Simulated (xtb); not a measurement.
## Geometry relaxation of C$_{3}$H$_{5}$NO (part 4 of 4)

Continued. System: C$_{3}$H$_{5}$NO, SMILES CC(N)=C=O. Method: GFN2-xTB (xtb 6.7.1). 

Geometry of the input (Å):
```
C  -1.1613  -0.3696  0.4532
C  0.1240  0.0379  -0.2266
N  1.3442  -0.2490  0.5015
C  0.0793  0.7645  -1.4629
O  0.1509  1.1390  -2.3810
H  -1.2807  0.2271  1.4469
H  -0.8893  -1.4326  0.5958
H  -1.8946  -0.2559  -0.3201
H  2.1803  0.0710  0.0215
H  1.3201  0.1462  1.4445
```

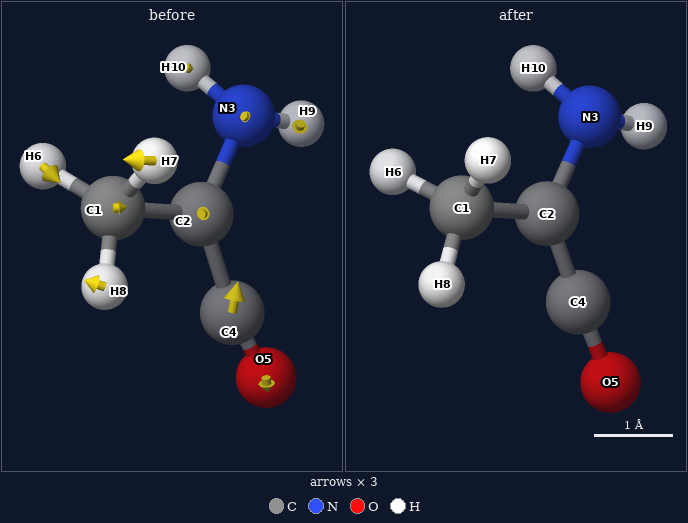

Before (left) and after (right) the relaxation, at one scale (ball-and-stick view, seen at a tilt). The yellow arrows give the displacements, magnified 3 times. Over 14 geometry steps the energy falls by 301.4 kJ/mol. The atom that moves furthest after the best rigid fit is H7 (0.16 Å). By element the largest moves are H 0.16 Å, C 0.14 Å, O 0.07 Å, N 0.04 Å. Distances before and after: C4–O5 0.994 → 1.175 Å, C2–C4 1.435 → 1.301 Å, C1–H6 1.165 → 1.091 Å, C2–N3 1.450 → 1.427 Å. Among the angles that change: C2–C1–H7 96.2° → 109.0°, H6–C1–H8 119.4° → 108.7°, C2–C1–H8 103.2° → 110.8°. (Atoms are counted from 1 in the order of the input.)

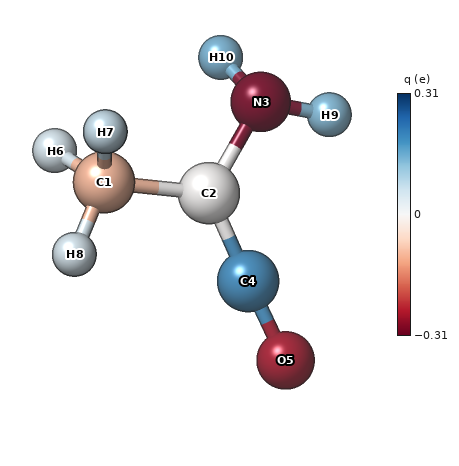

Mulliken charges, as the colour of each atom (ball-and-stick view, seen at a tilt; atoms are numbered from 1 in the order of the input). By element: C −0.10 to +0.20, N −0.30, O −0.26 and H +0.05 to +0.15 e.

## Results in brief

| quantity | value |
| --- | --- |
| outcome | converged |
| electrons treated | 28 |
| total energy | −15.899608 hartree |
| dispersion energy | −0.004727 hartree |
| basis functions | 25 |
| HOMO | −9.43 eV |
| LUMO | −7.13 eV |
| dipole moment | 2.60 D |
| peak memory | 0.07 GiB |

## Remarks

Settings noted for this run: method = gfn2-xtb; task = optimise; x = {"model_hessian": "swart"}; opt_level = normal; partner = base.

Cost: the xtb run behind this (10 atoms in its input) took 0.15 s of wall time on one thread of Intel Xeon at 2.7 GHz. Command: `xtb geom.xyz --opt normal --input xtb.inp --parallel 1 > geom.out`. The host was shared with other jobs.
